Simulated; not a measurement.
# Ca2TaO2: one candidate of a structure search, part 2 of 3

Aim: relax a trial structure of Ca2TaO2 and see where it ends.

DFT PBE, scalar-relativistic, plane waves, PAW.

**5. Spin check on a coarse mesh**

input.yaml

```yaml
crystal:
  lattice:
    - [3.1463666309, 0.0, 0.0]
    - [0.0, 5.7742357887, 0.0]
    - [0.0, 0.0, 7.3777504916]
  atoms:
    - { symbol: Ca, position: [0.0, 0.0, 0.5] }
    - { symbol: Ca, position: [0.5, 0.0, 0.0] }
    - { symbol: Ta, position: [0.0, 0.5, 0.0], spin: 1.0 }
    - { symbol: O, position: [0.5, 0.0, 0.2874503972] }
    - { symbol: O, position: [0.5, 0.0, 0.7125496028] }
basis:
  ecutwfc: 420
kpoints:
  mp_grid: { grid: [6, 4, 4] }
hamiltonian:
  xc: pbe
scf:
  occupations: { method: gaussian, width: 0.1 }
  lower_state_search: "off"
output:
  forces: true
  stress: true
  eigenvalues: true
  populations: true
magnetization:
  spin_polarized: true
```

Launch:

```sh
> dft run input.yaml --threads 1 --pin off --max-ram 2560MiB --backend cpu --events-out ev --progress --plain --runs-dir out
```

Log (excerpt; [...] marks lines left out):

```text
[...]
SCF converged after 22 iterations
Magnetization: 2.2565 μB (23.6283 up, 21.3717 down)
Absolute magnetization: 2.2727 μB (∫|ρ↑−ρ↓|, with the PAW one-centre terms)
Spin contamination: 0.0277 ħ² per cell (⟨S²⟩ above its minimum at these occupations)
[...]
        0.000000       0.948007       0.000000
        0.000000       0.000000      -0.537788
  P = ⅓ Tr σ = 1.0502 GPa (10.502 kbar)
--- Band table (eV; the first three rows and the last of 72) ---
[...]
--- Löwdin populations: 5 sites ---
  site symbol       q [e]    m [muB]
     0     Ca      8.2372     0.0063
     1     Ca      8.4684     0.0231
     2     Ta     13.0000     2.0848
     3      O      7.2393     0.0600
     4      O      7.2393     0.0600
  spilling = 0.018126 (of n_electrons = 45.000000)
```

Wall time 66 s (1 thread of Intel Xeon at 2.50GHz (Skylake/Cascade Lake), shared host); peak memory 0.53 GiB.

Site by site:

```csv
atom,moment in the atom's sphere (μB),Löwdin electrons
Ca1,0.00,8.24
Ca2,0.01,8.47
Ta3,1.45,13.00
O4,0.06,7.24
O5,0.06,7.24
```

The Löwdin counts miss 0.82 of the 45 electrons, which the atomic orbitals do not span, so they are no charges.

The same cell is solved with trial moments on Ta. The largest site moment that stays is 1.45 μB and the cell's total 2.26 μB. The workflow keeps spin only above 0.25 μB on a site, so spin is kept from here on.

**6. Final relaxation**

The end of the coarse run is made exact in the group found at a tolerance of 0.06 Å and reduced to its primitive cell.

input.yaml

```yaml
crystal:
  lattice:
    - [3.1463666309, 0.0, 0.0]
    - [0.0, 5.7742357887, 0.0]
    - [0.0, 0.0, 7.3777504916]
  atoms:
    - { symbol: Ca, position: [0.0, 0.0, 0.5] }
    - { symbol: Ca, position: [0.5, 0.0, 0.0] }
    - { symbol: Ta, position: [0.0, 0.5, 0.0], spin: 1.6 }
    - { symbol: O, position: [0.5, 0.0, 0.2874503972] }
    - { symbol: O, position: [0.5, 0.0, 0.7125496028] }
basis:
  ecutwfc: 420
kpoints:
  mp_grid: { grid: [12, 8, 6] }
hamiltonian:
  xc: pbe
scf:
  occupations: { method: gaussian, width: 0.1 }
output:
  forces: true
  stress: true
  eigenvalues: true
  populations: true
magnetization:
  spin_polarized: true
relax:
  adjacent_minimum: "off"
  f_tol: 0.01
  max_steps: 80
  cell: { stress_tol: 0.05 }
```

Launch:

```sh
> dft run input.yaml --threads 1 --pin off --max-ram 2560MiB --backend cpu --events-out ev --progress --plain --runs-dir out
```

Log:

```text
Warning: RAYON_NUM_THREADS=1 ignored (pool sized by the plan → 1); use --threads N
Engine: dft, x86_64-unknown-linux-gnu
Pseudopotentials: kind: paw
Pseudopotential: Ca, paw, valence charge 10, recommended cutoff 420 eV (normal), Ca.paw
Pseudopotential: Ta, paw, valence charge 13, recommended cutoff 420 eV (normal), Ta.paw
Pseudopotential: O, paw, valence charge 6, recommended cutoff 420 eV (normal), O.paw
Functional definition: PBE
  parameter kappa = 0.804
  parameter beta = 0.06672455060314922
  exchange = pbe_x(kappa = kappa, mu = beta*pi^2/3)
  correlation = pbe_c(beta = beta)
Crystal: 5 atoms, lattice volume = 134.038 Å³
Basis set: ecut = 420 eV, 2625 PW (Γ), exchange–correlation on 48×80×100 points (8 copies of the dense FFT grid, shifted against one another)
Bands: 29, of which v1, the nominal top of the filled ones, is band 23 counted from 1 (22 counted from 0)
Symmetry: 8 space group operations
Space group: Pmmm (ITA 47), of the structure as read, at distance tolerance 5.1e-5 Å
Magnetic group: BNS 47.249 (UNI 347), of the structure as read, at distance tolerance 5.1e-5 Å
k-points: 140 of 576
Non-local potential: Ca, projectors of the file, l = 0: 3, l = 1: 2, l = 2: 2
Non-local potential: Ta, projectors of the file, l = 0: 3, l = 1: 2, l = 2: 2, l = 3: 1
Non-local potential: O, projectors of the file, l = 0: 2, l = 1: 2, l = 2: 1
PAW form: soft (Blöchl's): semilocal exchange-correlation on the pseudo side does not see the compensation charge
PAW one-centre angular grid: Ca, 110 points (default); XC on 64 Gauss nodes
PAW one-centre angular grid: Ta, 590 points (default); XC on 64 Gauss nodes
PAW one-centre angular grid: O, 110 points (default); XC on 64 Gauss nodes
Initial density: superposition of atomic densities (chi_scale 0.1, normalization cell, long waves kept (reshape's long-wave potential 0.51 eV rms))
Starting moments: Σ|m| = 1.6 μB on 1 of 5 sites
Initial wavefunctions: pseudopotential atomic-orbital guess
Functional: x = pbe(κ = 0.804, μ = 0.2195149727645171), c = pbe(β = 0.06672455060314922)
SCF iter   1: F=—  HF=-14702.882105 eV  |F-HF|=—  |Δ(HF+E_count)|=         —  Δρ=6.67e-2 (↑6.67e-2 ↓6.59e-2)  dr2=4.22e1  dr2_m=1.84e-2  M=1.357 μB ∫|m|=1.573 μB  β_m=0.30  ethr=3.10e-3  ⟨swp⟩=9.2  Hψ=47242  notcnv=0
Mixer restart at iter 1: flushing history
preconditioner: auto → Kerker (q_TF=auto, 2.275 Å⁻¹)  [metal: Δε(μ)=0.007 eV  Ē_g=5.386 eV  σ=0.100 eV  W_gap=0.04  n_scr=26 (ndim 8)  ℏωp=14.7 eV  f_vac=0.092  D(μ)=5.39/eV (n_scr^D=44)]
spin=Collinear: Kerker preconditioning applied to the charge; magnetization (m = ρ↑ − ρ↓) channel mixes plain (no charge-response kernel on spin).
SCF iter   2: F=—  HF=-14699.732666 eV  |F-HF|=—  |Δ(HF+E_count)|=    3.15e0  Δρ=2.49e-2 (↑2.49e-2 ↓2.30e-2)  dr2=6.87e0  dr2_m=2.49e-2  M=1.359 μB ∫|m|=1.412 μB  β_m=0.29  ethr=3.10e-3  ⟨swp⟩=3.1  Hψ=20125  notcnv=0  defer=264
SCF iter   3: F=—  HF=-14699.133726 eV  |F-HF|=—  |Δ(HF+E_count)|=   5.99e-1  Δρ=1.58e-2 (↑1.58e-2 ↓1.52e-2)  dr2=4.03e0  dr2_m=1.10e-2  M=1.381 μB ∫|m|=1.440 μB  β_m=0.63  ethr=3.10e-3  ⟨swp⟩=2.1  Hψ=13431  notcnv=0  defer=321
SCF iter   4: F=—  HF=-14698.168632 eV  |F-HF|=—  |Δ(HF+E_count)|=   9.65e-1  Δρ=1.32e-2 (↑1.32e-2 ↓1.16e-2)  dr2=1.97e0  dr2_m=1.90e-2  M=1.512 μB ∫|m|=1.553 μB  β_m=0.82  ethr=3.10e-3  ⟨swp⟩=3.3  Hψ=17190  notcnv=0  defer=344
SCF iter   5: F=—  HF=-14698.071167 eV  |F-HF|=—  |Δ(HF+E_count)|=   9.75e-2  Δρ=6.97e-3 (↑6.97e-3 ↓4.89e-3)  dr2=4.88e-1  dr2_m=9.80e-3  M=1.699 μB ∫|m|=1.714 μB  β_m=0.91  ethr=3.10e-3  ⟨swp⟩=2.5  Hψ=11503  notcnv=0  defer=305
SCF iter   6: F=—  HF=-14698.037626 eV  |F-HF|=—  |Δ(HF+E_count)|=   3.35e-2  Δρ=3.44e-3 (↑3.44e-3 ↓3.07e-3)  dr2=9.63e-2  dr2_m=3.93e-3  M=2.031 μB ∫|m|=2.040 μB  β_m=0.96  ethr=1.08e-3  ⟨swp⟩=3.4  Hψ=13495  notcnv=0  defer=312
SCF iter   7: F=—  HF=-14698.063324 eV  |F-HF|=—  |Δ(HF+E_count)|=         —  Δρ=2.71e-3 (↑2.71e-3 ↓2.44e-3)  dr2=2.23e-2  dr2_m=4.77e-3  M=2.315 μB ∫|m|=2.330 μB  β_m=0.96  ethr=2.14e-4  ⟨swp⟩=2.2  Hψ=13711  notcnv=0  defer=325
Mixer restart at iter 7: flushing history
SCF iter   8: F=—  HF=-14698.081935 eV  |F-HF|=—  |Δ(HF+E_count)|=   1.86e-2  Δρ=3.29e-3 (↑3.11e-3 ↓3.29e-3)  dr2=7.58e-2  dr2_m=8.04e-4  M=2.382 μB ∫|m|=2.396 μB  β_m=0.57  ethr=4.96e-5  ⟨swp⟩=2.0  Hψ=13609  notcnv=0  defer=326  recentre
SCF iter   9: F=—  HF=-14698.076515 eV  |F-HF|=—  |Δ(HF+E_count)|=   5.42e-3  Δρ=2.40e-3 (↑1.83e-3 ↓2.40e-3)  dr2=2.61e-2  dr2_m=1.59e-3  M=2.354 μB ∫|m|=2.369 μB  β_m=0.48  ethr=4.96e-5  ⟨swp⟩=2.0  Hψ=12593  notcnv=0  defer=331
SCF iter  10: F=—  HF=-14698.084430 eV  |F-HF|=—  |Δ(HF+E_count)|=   7.91e-3  Δρ=4.72e-4 (↑4.43e-4 ↓4.72e-4)  dr2=2.82e-3  dr2_m=9.19e-5  M=2.404 μB ∫|m|=2.419 μB  β_m=0.83  ethr=4.96e-5  ⟨swp⟩=2.0  Hψ=12522  notcnv=0  defer=335
SCF iter  11: F=—  HF=-14698.090302 eV  |F-HF|=—  |Δ(HF+E_count)|=   5.87e-3  Δρ=2.11e-4 (↑2.11e-4 ↓1.95e-4)  dr2=5.23e-4  dr2_m=1.70e-5  M=2.431 μB ∫|m|=2.446 μB  β_m=0.90  ethr=6.27e-6  ⟨swp⟩=2.1  Hψ=11772  notcnv=0  defer=353
SCF iter  12: F=—  HF=-14698.090924 eV  |F-HF|=—  |Δ(HF+E_count)|=   6.23e-4  Δρ=1.45e-4 (↑1.02e-4 ↓1.45e-4)  dr2=3.07e-4  dr2_m=5.03e-6  M=2.429 μB ∫|m|=2.444 μB  β_m=0.95  ethr=1.16e-6  ⟨swp⟩=2.0  Hψ=10893  notcnv=0  defer=354
SCF iter  13: F=—  HF=-14698.091080 eV  |F-HF|=—  |Δ(HF+E_count)|=   1.56e-4  Δρ=7.09e-5 (↑4.85e-5 ↓7.09e-5)  dr2=6.67e-5  dr2_m=8.84e-7  M=2.426 μB ∫|m|=2.441 μB  β_m=0.98  ethr=6.82e-7  ⟨swp⟩=2.0  Hψ=10678  notcnv=0  defer=353
SCF iter  14: F=—  HF=-14698.091254 eV  |F-HF|=—  |Δ(HF+E_count)|=   1.75e-4  Δρ=2.06e-5 (↑1.94e-5 ↓2.06e-5)  dr2=5.34e-6  dr2_m=1.01e-7  M=2.424 μB ∫|m|=2.438 μB  β_m=0.99  ethr=1.48e-7  ⟨swp⟩=2.0  Hψ=10379  notcnv=0  defer=353
SCF iter  15: F=—  HF=-14698.091257 eV  |F-HF|=—  |Δ(HF+E_count)|=   2.34e-6  Δρ=1.88e-5 (↑1.71e-5 ↓1.88e-5)  dr2=2.10e-6  dr2_m=1.10e-7  M=2.424 μB ∫|m|=2.439 μB  β_m=0.99  ethr=1.19e-8  ⟨swp⟩=2.0  Hψ=10493  notcnv=0  defer=353
SCF iter  16: F=—  HF=-14698.091258 eV  |F-HF|=—  |Δ(HF+E_count)|=   7.88e-7  Δρ=4.77e-6 (↑4.66e-6 ↓4.77e-6)  dr2=1.26e-7  dr2_m=1.09e-8  M=2.425 μB ∫|m|=2.440 μB  β_m=1.00  ethr=4.67e-9  ⟨swp⟩=2.0  Hψ=10391  notcnv=0  defer=353
SCF iter  17: F=—  HF=-14698.091258 eV  |F-HF|=—  |Δ(HF+E_count)|=   9.29e-8  Δρ=2.38e-6 (↑2.38e-6 ↓2.30e-6)  dr2=4.04e-8  dr2_m=2.45e-9  M=2.425 μB ∫|m|=2.440 μB  β_m=1.00  ethr=2.80e-10  ⟨swp⟩=2.0  Hψ=10503  notcnv=0  defer=353
iter 18 did not close the SCF: its close was put off until two iterations running show no level that it waits for move by more than its bar (scf_convergence_deferred on its scf_iter line)
SCF iter  18: F=-14698.091258 eV  HF=-14698.091258 eV  |F-HF|=4.02e-8  |Δ(HF+E_count)|=   2.16e-8  Δρ=2.47e-6 (↑1.70e-6 ↓2.47e-6)  dr2=4.52e-8  dr2_m=6.05e-10  M=2.425 μB ∫|m|=2.440 μB  β_m=0.90  ethr=8.98e-11  ⟨swp⟩=8.4  Hψ=38102  notcnv=0
iter 19 did not close the SCF: its close was put off until two iterations running show no level that it waits for move by more than its bar (scf_convergence_deferred on its scf_iter line)
SCF iter  19: F=-14698.091258 eV  HF=-14698.091258 eV  |F-HF|=2.71e-9  |Δ(HF+E_count)|=   1.75e-9  Δρ=6.95e-7 (↑3.95e-7 ↓6.95e-7)  dr2=4.01e-9  dr2_m=1.02e-10  M=2.425 μB ∫|m|=2.440 μB  β_m=0.95  ethr=8.98e-11  ⟨swp⟩=2.0  Hψ=19465  notcnv=0
SCF iter  20: F=-14698.091258 eV  HF=-14698.091258 eV  |F-HF|=4.24e-10  |Δ(HF+E_count)|=  5.51e-10  Δρ=3.70e-7 (↑1.82e-7 ↓3.70e-7)  dr2=6.71e-10  dr2_m=1.80e-11  M=2.425 μB ∫|m|=2.440 μB  ethr=8.92e-12  ⟨swp⟩=1.3  Hψ=19461  notcnv=0
SCF 1 converged in 20 iterations: F = -14698.091258 eV  dr2 = 6.71e-10
relax step   1: F+E_penalty+E_count = -14698.09125766 eV  Δ(F+E_penalty+E_count) = +0.000e0 eV  max|allowed force component| = 1.143e-1 eV/Å  Δτ_max = 0.0000 Å  P = +1.101 GPa  Ω = 134.038 Å³  (20 SCF iters, dr2 threshold 1.00e-7 eV, accepted)
[... from here on, the SCF cycles and remarks between the steps are left out ...]
relax step   2: F+E_penalty+E_count = -14698.12625414 eV  Δ(F+E_penalty+E_count) = -3.500e-2 eV  max|allowed force component| = 8.149e-2 eV/Å  Δτ_max = 0.0225 Å  P = -0.002 GPa  Ω = 138.877 Å³  energy of the carried Pulay correction = -5.429e-3 eV  (11 SCF iters, dr2 threshold 5.00e-7 eV, accepted)
relax step   3: F+E_penalty+E_count = -14698.13046037 eV  Δ(F+E_penalty+E_count) = -4.206e-3 eV  max|allowed force component| = 5.749e-3 eV/Å  Δτ_max = 0.0098 Å  P = +0.018 GPa  Ω = 138.965 Å³  energy of the carried Pulay correction = -5.526e-3 eV  (9 SCF iters, dr2 threshold 5.00e-7 eV, accepted)
relax step   4: F+E_penalty+E_count = -14698.13048359 eV  Δ(F+E_penalty+E_count) = -2.321e-5 eV  max|allowed force component| = 3.859e-3 eV/Å  Δτ_max = 0.0015 Å  P = +0.012 GPa  Ω = 139.316 Å³  energy of the carried Pulay correction = -5.912e-3 eV  (8 SCF iters, dr2 threshold 7.10e-8 eV, accepted)
relax step   5: F+E_penalty+E_count = -14698.13012411 eV  Δ(F+E_penalty+E_count) = +3.595e-4 eV  max|allowed force component| = 2.999e-2 eV/Å  Δτ_max = 0.0016 Å  P = -0.039 GPa  Ω = 139.635 Å³  energy of the carried Pulay correction = -6.262e-3 eV  (11 SCF iters, dr2 threshold 8.78e-9 eV, rejected (line search))
relax step   6: F+E_penalty+E_count = -14698.13039028 eV  Δ(F+E_penalty+E_count) = +9.330e-5 eV  max|allowed force component| = 1.642e-4 eV/Å  Δτ_max = 0.0003 Å  P = +0.006 GPa  Ω = 139.439 Å³  energy of the carried Pulay correction = -6.046e-3 eV  (13 SCF iters, accepted)
relax step   7: F+E_penalty+E_count = -14698.13882773 eV  Δ(F+E_penalty+E_count) = -8.437e-3 eV  max|allowed force component| = 6.886e-5 eV/Å  Δτ_max = 0.0000 Å  P = +0.105 GPa  Ω = 139.439 Å³  stress off target by 1.57e-1 GPa  SCF on the basis re-selected at this cell (its energy is not comparable with the rows above)  (9 SCF iters)
relax step   8: F+E_penalty+E_count = -14698.13832534 eV  Δ(F+E_penalty+E_count) = +5.024e-4 eV  max|allowed force component| = 8.523e-3 eV/Å  Δτ_max = 0.0009 Å  P = -0.027 GPa  Ω = 140.199 Å³  energy of the carried Pulay correction = -8.150e-4 eV  (9 SCF iters, dr2 threshold 6.15e-8 eV, accepted)
relax step   9: F+E_penalty+E_count = -14698.13836339 eV  Δ(F+E_penalty+E_count) = -3.805e-5 eV  max|allowed force component| = 3.706e-4 eV/Å  Δτ_max = 0.0003 Å  P = -0.001 GPa  Ω = 140.185 Å³  energy of the carried Pulay correction = -7.939e-4 eV  (7 SCF iters, dr2 threshold 1.52e-8 eV, accepted)
relax step  10: F+E_penalty+E_count = -14698.13918656 eV  Δ(F+E_penalty+E_count) = -8.232e-4 eV  max|allowed force component| = 3.950e-4 eV/Å  Δτ_max = 0.0000 Å  P = +0.003 GPa  Ω = 140.185 Å³  stress off target by 9.81e-3 GPa  SCF on the basis re-selected at this cell (its energy is not comparable with the rows above)  (11 SCF iters)
basis re-selected at this cell: Δ(F+E_penalty+E_count) = -8.232e-4 eV, ΔP = +0.004 GPa vs the last step (what re-selecting the basis moved, of the pressure what is left beyond the Pulay correction that the steps carried, after the strain that the cell walked since its last selection, with what the two solves' SCF thresholds leave and, on support functions, any second-order correction that the steps lacked; it is no measure of the basis error at this ecutwfc). This SCF's stress stands 9.81e-3 GPa from its target on what of the cell is left free (relax.cell.stress_tol is 5.00e-2 GPa) and its largest allowed force component is 3.95e-4 eV/Å (relax.f_tol is 1.00e-2 eV/Å): within both
SCF converged after 11 iterations
Magnetization: 2.5837 μB (23.7919 up, 21.2081 down)
Absolute magnetization: 2.6102 μB (∫|ρ↑−ρ↓|, with the PAW one-centre terms)
Spin contamination: 0.0445 ħ² per cell (⟨S²⟩ above its minimum at these occupations)
Per-site moments (μB) at R_I (Å): [(0.0004769039430028387, 0.9225208304189157), (0.012401898996672897, 0.871258544506026), (1.7645151501766871, 1.3372602001829743), (0.021679209659072284, 0.871258544506026), (0.02167920965907229, 0.8712585445060261)]
Free energy (F): -14698.139187 eV
Harris-Foulkes:  -14698.139187 eV  (|F-HF|=1.78e-10)
Internal energy: -14698.123953 eV  (E = F + TS)
E sigma→0 (E₀):  -14698.131570 eV
Entropy (-TS):   -0.015234 eV (-3.047 meV/atom)
Fermi energy:    4.066033 eV
--- Per-component energies (eV) ---
  E_band       = -634.966266
  E_kinetic    = 1268.691917
  E_local      = -4373.727844  (includes V_loc(G=0)·N_el)
  E_nonlocal   = 238.803488
  E_hartree    = 1636.037334
  E_xc         = -637.433465
  E_vxc        = -730.475633  (∫ρ·V_xc dr)
  E_paw        = -10427.634565  (= ΣΔE_a)
  E_vpaw       = -310.337651  (= ΣTr[D̂ρ^β])
  E_aug_tail   = 0.004914  (compensation charges beyond the density's cutoff)
  E_ewald      = -2402.865732
  E_smearing   = -0.015234  (= −TS)
  E_closure    = 0.000000  (closes the sum)
  Σ components = -14698.139187   (vs F -14698.139187, Δ=0.00e0)
--- Forces (eV/Å), atoms counted from 1 ---
  atom   1  Ca     0.00000000     0.00000000     0.00000000
  atom   2  Ca     0.00000000     0.00000000     0.00000000
  atom   3  Ta     0.00000000     0.00000000     0.00000000
  atom   4  O      0.00000000     0.00000000    -0.00039503
  atom   5  O      0.00000000     0.00000000     0.00039503
  max |Σ_I F_I| component: 6.31e-30 eV/Å
--- Stress (GPa, compression-positive) ---
        0.003588       0.000000       0.000000
        0.000000       0.009814       0.000000
        0.000000       0.000000      -0.003970
  P = ⅓ Tr σ = 0.0031 GPa (0.031 kbar)
--- Band table (eV; the first three rows and the last of 280) ---
  k-point 0 ↑: bands = ["-64.8507", "-34.8050", "-33.9802", "-31.6121", "-31.4181", "-31.1296", "-16.1278", "-16.0148", "-15.9028", "-15.2999", "-15.1611", "-14.7389", "-11.5982", "-10.2939", "-0.1221", "1.5957", "2.2578", "2.6694", "2.7009", "2.9572", "3.2107", "3.8220", "3.9296", "4.3865", "5.3342", "5.4539", "5.7790", "6.5590", "7.2433"]
[... 3 lines left out ...]
--- Relaxed structure (8 steps of the walk, 7 accepted, 2 SCFs on fresh bases) ---
  F+E_penalty+E_count = -14698.13918656 eV   max|allowed force component| = 3.950e-4 eV/Å   (the final SCF, on the basis selected at the relaxed cell)
  cell:  # Å, volume = 140.1852 Å³
    - [3.241842909534483, 0.0, 0.0]
    - [0.0, 5.918798496063839, 0.0]
    - [0.0, 0.0, 7.305946921203067]
  atoms:
    - { symbol: Ca, position: [1.5302809321972876e-36, 1.5183372686634695e-194, 0.49999999999999994] }
    - { symbol: Ca, position: [0.5, 1.5183372686634695e-194, 3.5269357738891235e-20] }
    - { symbol: Ta, position: [-2.2954213982959308e-36, 0.5, 3.5269357738891235e-20] }
    - { symbol: O, position: [0.5, -6.073349074653878e-194, 0.2890989968658859] }
    - { symbol: O, position: [0.5, 1.5183372686634695e-194, 0.710901003134114] }
--- Löwdin populations: 5 sites ---
  site symbol       q [e]    m [muB]
     0     Ca      8.2421     0.0074
     1     Ca      8.4646     0.0320
     2     Ta     12.9824     2.4606
     3      O      7.2494     0.0214
     4      O      7.2494     0.0214
  spilling = 0.018047 (of n_electrons = 45.000000)
```

Wall time 26 min (1 thread of Intel Xeon at 2.50GHz (Skylake/Cascade Lake), shared host); peak memory 1 GiB.

Relaxation path:

```
step  energy from step 1 (eV/cell)  largest force component (eV/Å)  pressure (GPa)  volume (Å³)
   1                        0.0000                          0.1143            1.10       134.04
   2                       -0.0350                          0.0815            0.00       138.88
   3                       -0.0392                          0.0057            0.02       138.97
   4                       -0.0392                          0.0039            0.01       139.32
   5                       -0.0389                          0.0300           -0.04       139.64
   6                       -0.0391                          0.0002            0.01       139.44
   7                       -0.0476                          0.0001            0.11       139.44
   8                       -0.0471                          0.0085           -0.03       140.20
   9                       -0.0471                          0.0004            0.00       140.19
  10                       -0.0479                          0.0004            0.00       140.19
```

Step 1 is the start. Steps 7, 10 each repeat the geometry before them on a plane-wave basis chosen anew, so the energy can jump there without any move. Step 5 was tried and not accepted.

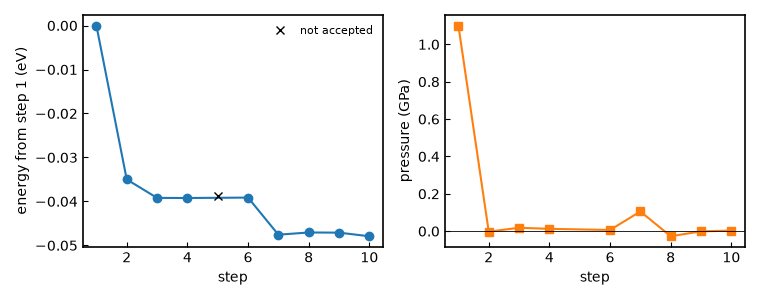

Energy and pressure along the relaxation.

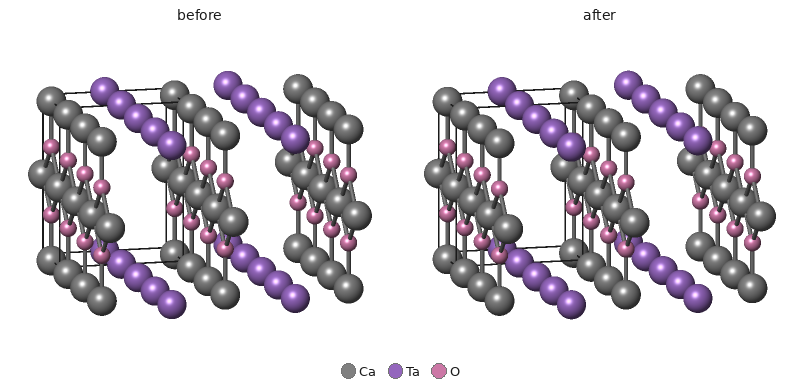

Before and after, at one scale.

|  | before | after | change |
| --- | --- | --- | --- |
| a (Å) | 3.146 | 3.242 | +3.0 % |
| b (Å) | 5.774 | 5.919 | +2.5 % |
| c (Å) | 7.378 | 7.306 | -1.0 % |
| volume (Å³/atom) | 26.81 | 28.04 | +4.6 % |
| shortest distance (Å) | 2.121 | 2.112 | -0.4 % |
| space group (0.01 Å) | Pmmm | Pmmm | same |

The run keeps the 8 symmetry operations of the start, so it could not have lowered the symmetry.

Site by site:

```csv
atom,moment in the atom's sphere (μB),Löwdin electrons
Ca1,0.00,8.24
Ca2,0.01,8.46
Ta3,1.76,12.98
O4,0.02,7.25
O5,0.02,7.25
```

The Löwdin counts miss 0.81 of the 45 electrons, which the atomic orbitals do not span, so they are no charges.

(Part 2 of 3 ends here.)
